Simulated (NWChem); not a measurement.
# CH₃ClSi: energy and gradient calculation

The run: energy and gradient calculation of CH₃ClSi, SMILES C[Si]Cl. Method and program: HF/STO-3G, RHF (NWChem 7.3.0).

The geometry comes from this level: PBE0-D4/def2-TZVP.

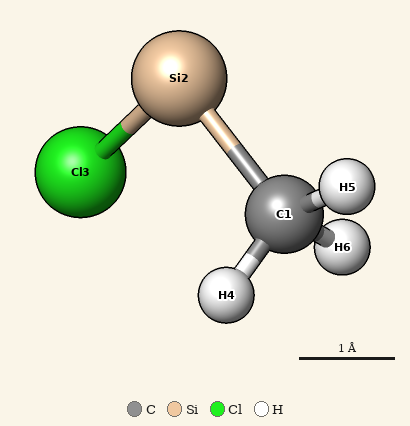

**Figure 1.** The structure as given in the input (ball-and-stick view, seen at a tilt; atoms are numbered from 1 in the order of the input). Bond lengths as drawn: Cl–Si 2.09 Å, C–H 1.09 to 1.10 Å and C–Si 1.89 Å.

### Input
```
start nw
title "CH3ClSi hf"
memory stack 880 mb heap 220 mb global 1100 mb

geometry units angstroms noautosym nocenter noautoz
  C    -0.420900    0.376200   -0.177100
  Si    0.228200   -0.642100    1.273100
  Cl    1.857700   -1.533900    0.308500
  H     0.353800    1.065800   -0.531400
  H    -1.308700    0.949900    0.100100
  H    -0.668100   -0.280000   -1.019400
end

basis spherical bse
  C library STO-3G
  Si library STO-3G
  Cl library STO-3G
  H library STO-3G
end

scf
  singlet
  rhf
  thresh 1e-08
  maxiter 80
  noprint "final vectors analysis"
end

task scf gradient
```

Run as:
```bash
nwchem nw.nw > nw.out
```

### What the program printed
```
Northwest Computational Chemistry Package (NWChem) 7.3.0
             --------------------------------------------------------

           Job information
           ---------------

    nwchem branch   = 7.3.0
    use scalapack   = T
    input           = nw.nw
    prefix          = nw.
    data base       = ./nw.db
    status          = startup
    nproc           =        1

           Memory information
           ------------------

    heap     =     28835834 doubles =      220.0 Mbytes
    stack    =    115343359 doubles =      880.0 Mbytes
    global   =    144179200 doubles =     1100.0 Mbytes (distinct from heap & stack)
    total    =    288358393 doubles =     2200.0 Mbytes
    verify   = yes
    hardfail = no

           Directory information
           ---------------------

  0 permanent = .
  0 scratch   = .

                                NWChem Input Module
                                -------------------

                                    CH3ClSi hf
                                    ----------

 Scaling coordinates for geometry "geometry" by  1.889725989
 (inverse scale =  0.529177249)

                             Geometry "geometry" -> ""
                             -------------------------

 Output coordinates in angstroms (scale by  1.889725989 to convert to a.u.)

  No.       Tag          Charge          X              Y              Z
 ---- ---------------- ---------- -------------- -------------- --------------
    1 C                    6.0000    -0.42090000     0.37620000    -0.17710000
    2 Si                  14.0000     0.22820000    -0.64210000     1.27310000
    3 Cl                  17.0000     1.85770000    -1.53390000     0.30850000
    4 H                    1.0000     0.35380000     1.06580000    -0.53140000
    5 H                    1.0000    -1.30870000     0.94990000     0.10010000
    6 H                    1.0000    -0.66810000    -0.28000000    -1.01940000

      Atomic Mass
      -----------

      C                 12.000000
      Si                27.976930
      Cl                34.968850
      H                  1.007825

 Effective nuclear repulsion energy (a.u.)     128.1532425992

            Nuclear Dipole moment (a.u.)
            ----------------------------
        X                 Y               Z
 ---------------- ---------------- ----------------
    57.8772047700   -58.7190776979    38.8425618049

            XYZ format geometry
            -------------------
     6
 geometry
 C                    -0.42090000     0.37620000    -0.17710000
 Si                    0.22820000    -0.64210000     1.27310000
 Cl                    1.85770000    -1.53390000     0.30850000
 H                     0.35380000     1.06580000    -0.53140000
 H                    -1.30870000     0.94990000     0.10010000
 H                    -0.66810000    -0.28000000    -1.01940000

 ==============================================================================
                                internuclear distances
 ------------------------------------------------------------------------------
       center one      |      center two      | atomic units |  angstroms
 ------------------------------------------------------------------------------
    2 Si               |   1 C                |     3.56620  |     1.88715
    3 Cl               |   2 Si               |     3.95537  |     2.09309
    4 H                |   1 C                |     2.07116  |     1.09601
    5 H                |   1 C                |     2.06505  |     1.09278
    6 H                |   1 C                |     2.07110  |     1.09598
 ------------------------------------------------------------------------------
                         number of included internuclear distances:          5
 ==============================================================================

 ==============================================================================
                                 internuclear angles
 ------------------------------------------------------------------------------
        center 1       |       center 2       |       center 3       |  degrees
 ------------------------------------------------------------------------------
    2 Si               |   1 C                |   4 H                |   110.17
    2 Si               |   1 C                |   5 H                |   111.58
    2 Si               |   1 C                |   6 H                |   110.19
    4 H                |   1 C                |   5 H                |   109.02
    4 H                |   1 C                |   6 H                |   106.72
    5 H                |   1 C                |   6 H                |   109.03
    1 C                |   2 Si               |   3 Cl               |    98.25
 ------------------------------------------------------------------------------
                            number of included internuclear angles:          7
 ==============================================================================

                      Basis "ao basis" -> "" (spherical)
                      -----
  [basis functions not shown]

 Summary of "ao basis" -> "" (spherical)
 ------------------------------------------------------------------------------
       Tag                 Description            Shells   Functions and Types
 ---------------- ------------------------------  ------  ---------------------
 C                           STO-3G                  3        5   2s1p
 Si                          STO-3G                  5        9   3s2p
 Cl                          STO-3G                  5        9   3s2p
 H                           STO-3G                  1        1   1s

                                 NWChem SCF Module
                                 -----------------

                                    CH3ClSi hf

  ao basis        = "ao basis"
  functions       =    26
  atoms           =     6
  closed shells   =    20
  open shells     =     0
  charge          =   0.00
  wavefunction    = RHF
  input vectors   = atomic
  output vectors  = ./nw.movecs
  use symmetry    = F
  symmetry adapt  = F

 Summary of "ao basis" -> "ao basis" (spherical)
 ------------------------------------------------------------------------------
       Tag                 Description            Shells   Functions and Types
 ---------------- ------------------------------  ------  ---------------------
 C                           STO-3G                  3        5   2s1p
 Si                          STO-3G                  5        9   3s2p
 Cl                          STO-3G                  5        9   3s2p
 H                           STO-3G                  1        1   1s

 Forming initial guess at       0.0s

      Superposition of Atomic Density Guess
      -------------------------------------

 Sum of atomic energies:        -778.58050267

      Non-variational initial energy
      ------------------------------

 Total energy =    -778.637400
 1-e energy   =   -1337.772901
 2-e energy   =     430.982259
 HOMO         =      -0.051700
 LUMO         =       0.186311

 Starting SCF solution at       0.1s

 ----------------------------------------------
         Quadratically convergent ROHF

 Convergence threshold     :          1.000E-08
 Maximum no. of iterations :           80
 Final Fock-matrix accuracy:          1.000E-10
 ----------------------------------------------

              iter       energy          gnorm     gmax       time
             ----- ------------------- --------- --------- --------
                 1     -779.3267242673  4.52D-01  2.06D-01      0.1
                 2     -779.3591412931  8.19D-02  3.27D-02      0.1
                 3     -779.3601280502  4.24D-03  2.37D-03      0.2
                 4     -779.3601321742  8.33D-06  3.42D-06      0.4
                 5     -779.3601321742  4.88D-10  2.88D-10      0.6

       Final RHF  results
       ------------------

         Total SCF energy =   -779.360132174215
      One-electron energy =  -1337.118111781365
      Two-electron energy =    429.604737008001
 Nuclear repulsion energy =    128.153242599150

        Time for solution =      0.5s

             Final eigenvalues
             -----------------

              1
    1 -103.5906
    2  -67.9924
    3  -10.9902
    4  -10.2881
    5   -7.7313
    6   -7.7272
    7   -7.7265
    8   -5.9845
    9   -4.0012
   10   -4.0012
   11   -3.9991
   12   -0.9825
   13   -0.9021
   14   -0.5777
   15   -0.5300
   16   -0.5241
   17   -0.4100
   18   -0.3716
   19   -0.3648
   20   -0.2594
   21    0.1829
   22    0.3719
   23    0.5197
   24    0.7025
   25    0.7196
   26    0.7426

 center of mass
 --------------
 x =   1.56713922 y =  -1.58360948 z =   1.03777336

 moments of inertia (a.u.)
 ------------------
         249.133956095701         186.206550188905          21.715081959160
         186.206550188905         356.460557453937          16.149517244945
          21.715081959160          16.149517244945         413.637242764249

  Mulliken analysis of the total density
  --------------------------------------

    Atom       Charge   Shell Charges
 -----------   ------   -------------------------------------------------------
    1 C    6     6.40   1.99  1.25  3.16
    2 Si  14    13.31   2.00  2.00  5.88  1.78  1.65
    3 Cl  17    17.45   2.00  2.00  5.99  1.98  5.48
    4 H    1     0.94   0.94
    5 H    1     0.95   0.95
    6 H    1     0.94   0.94

       Multipole analysis of the density wrt the origin
       ------------------------------------------------

     L   x y z        total         open         nuclear
     -   - - -        -----         ----         -------
     0   0 0 0     -0.000000      0.000000     40.000000

     1   1 0 0     -0.981689      0.000000     57.877205
     1   0 1 0      0.592732      0.000000    -58.719078
     1   0 0 1      0.427814      0.000000     38.842562

     2   2 0 0    -26.004818      0.000000    224.063073
     2   1 1 0      4.650188      0.000000   -186.132318
     2   1 0 1      0.243077      0.000000     52.206485
     2   0 2 0    -23.552372      0.000000    174.040564
     2   0 1 1      0.561073      0.000000    -71.687484
     2   0 0 2    -21.883775      0.000000     92.235833

                              NWChem Gradients Module
                              -----------------------

                                    CH3ClSi hf

  wavefunction    =   RHF

                         RHF ENERGY GRADIENTS

    atom               coordinates                        gradient
                 x          y          z           x          y          z
   1 C      -0.795386   0.710915  -0.334670   -0.006683   0.001792   0.009041
   2 Si      0.431235  -1.213393   2.405810    0.014129  -0.006261  -0.012423
   3 Cl      3.510544  -2.898651   0.582980   -0.009546   0.003843   0.009468
   4 H       0.668585   2.014070  -1.004200    0.009810   0.004232  -0.002639
   5 H      -2.473084   1.795051   0.189162   -0.007992   0.004715   0.003736
   6 H      -1.262526  -0.529123  -1.926387    0.000283  -0.008321  -0.007183

                 ----------------------------------------
                 |  Time  |  1-e(secs)   |  2-e(secs)   |
                 ----------------------------------------
                 |  CPU   |       0.00   |       0.28   |
                 ----------------------------------------
                 |  WALL  |       0.00   |       0.28   |
                 ----------------------------------------

 Task  times  cpu:        0.8s     wall:        0.8s
 Total times  cpu:        0.9s     wall:        0.9s
```

### Results in brief

```csv
quantity,value
outcome,converged
total energy,−779.360132 hartree
basis functions,26
largest force,1.020 eV/Å
dipole moment,3.11 D
hardware,"1 thread of Intel Xeon (Granite Rapids), 16 GiB of memory available, shared host"
wall time,1.4 s
peak memory,0.097 GiB
```
